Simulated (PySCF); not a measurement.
C6H8N2: NMR shielding calculation

The run: NMR shielding calculation of C6H8N2, SMILES CCc1cccnn1. Method and program: GIAO LC-wPBE/cc-pVDZ NMR shielding, non-relativistic, gas phase (PySCF 2.14.0).

Some settings of this run were made unusual or wrong on purpose. The geometry comes from this level: GFN2-xTB.

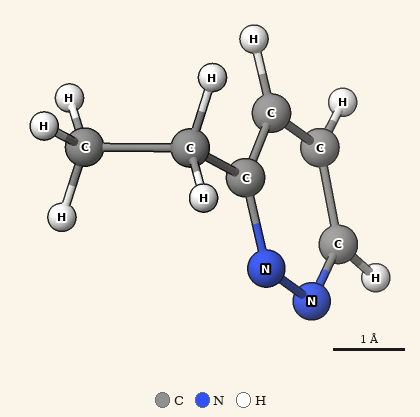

*The structure as given in the input (ball-and-stick view, seen at a tilt).*

Input
```
{"job": {"kind": "nmr", "xc": "LC-wPBE", "basis": "cc-pVDZ", "pop": true, "scf": {"conv": 0.001, "max_cycle": 70}}, "charge": 0, "multiplicity": 1}
C     -2.220980     0.555642    -0.239957
C     -1.048938    -0.037117    -1.024974
C      0.198566     0.012987    -0.198396
C      0.502979    -0.985789     0.734831
C      1.653860    -0.832290     1.477059
C      2.411271     0.313489     1.232587
N      2.063906     1.215587     0.337564
N      0.981546     1.067241    -0.364107
H     -2.007460     1.589070     0.021618
H     -3.127195     0.526256    -0.839471
H     -2.394262    -0.004760     0.676756
H     -1.272231    -1.071299    -1.295495
H     -0.890454     0.545646    -1.932337
H     -0.145837    -1.841469     0.857402
H      1.960027    -1.560934     2.213037
H      3.327605     0.516685     1.768665
```

The first line tells a small driver script what to run in PySCF; the rest is the geometry in Å.

Machine: 1 CPU thread, shared host.

Launch command:
```bash
OMP_NUM_THREADS=1 python <driver script> task.json out
```

Log
```
final grid: 132208 points
cycle   1  E = -342.6540518903  dE =  1.855e+00  |g| = 3.801e-01  |ddm| = 7.419e+00
cycle   2  E = -342.6826420505  dE = -2.859e-02  |g| = 2.666e-01  |ddm| = 1.072e+00
cycle   3  E = -342.6966411409  dE = -1.400e-02  |g| = 9.031e-02  |ddm| = 4.826e-01
cycle   4  E = -342.6986319568  dE = -1.991e-03  |g| = 2.006e-02  |ddm| = 1.582e-01
cycle   5  E = -342.6987390516  dE = -1.071e-04  |g| = 5.731e-03  |ddm| = 4.687e-02
converged SCF energy = -342.6987390516

GIAO shielding tensors (ppm)
atom      isotropic    diamagn.    paramagn.     s11        s22        s33       span
  0 C      184.952     244.895     -59.943    175.005    178.675    201.175     26.170
  1 C      169.876     248.170     -78.294    154.482    166.114    189.032     34.551
  2 C       32.787     256.455    -223.668    -82.661     13.804    167.217    249.878
  3 C       74.095     257.756    -183.662    -39.867     69.281    192.870    232.737
  4 C       72.754     255.071    -182.317    -45.706     64.621    199.347    245.053
  5 C       50.744     253.653    -202.909    -77.683     59.239    170.676    248.359
  6 N     -160.617     328.173    -488.790   -579.279   -171.484    268.912    848.191
  7 N     -148.507     326.779    -475.287   -536.310   -161.495    252.283    788.593
  8 H       30.481      30.558      -0.076     26.107     29.206     36.132     10.026
  9 H       30.451      28.053       2.398     26.650     27.104     37.599     10.949
 10 H       30.834      31.300      -0.466     26.141     30.158     36.203     10.061
 11 H       29.057      32.065      -3.008     25.536     27.972     33.662      8.126
 12 H       28.490      31.029      -2.539     25.208     25.906     34.354      9.146
 13 H       24.388      34.378      -9.990     20.974     21.922     30.268      9.294
 14 H       24.353      30.430      -6.077     21.592     22.517     28.951      7.360
 15 H       22.256      28.378      -6.122     19.159     19.784     27.824      8.665
```

Outcome

- outcome: converged
- total energy: −342.698739 hartree
- HOMO: −9.13 eV
- LUMO: 1.11 eV
- dipole moment: 3.82 D
- isotropic shielding, C: 32.8 to 185.0 ppm
- isotropic shielding, N: −160.6 to −148.5 ppm
- isotropic shielding, H: 22.3 to 30.8 ppm
- wall time: 17 s
- peak memory: 0.69 GiB

Diagnosis

Some settings of this run were drawn to be unusual or wrong. It converged; results that depend on the unusual settings are not reference values.

Hardware used: one thread of AMD EPYC 9R45. The machine was shared with other jobs.
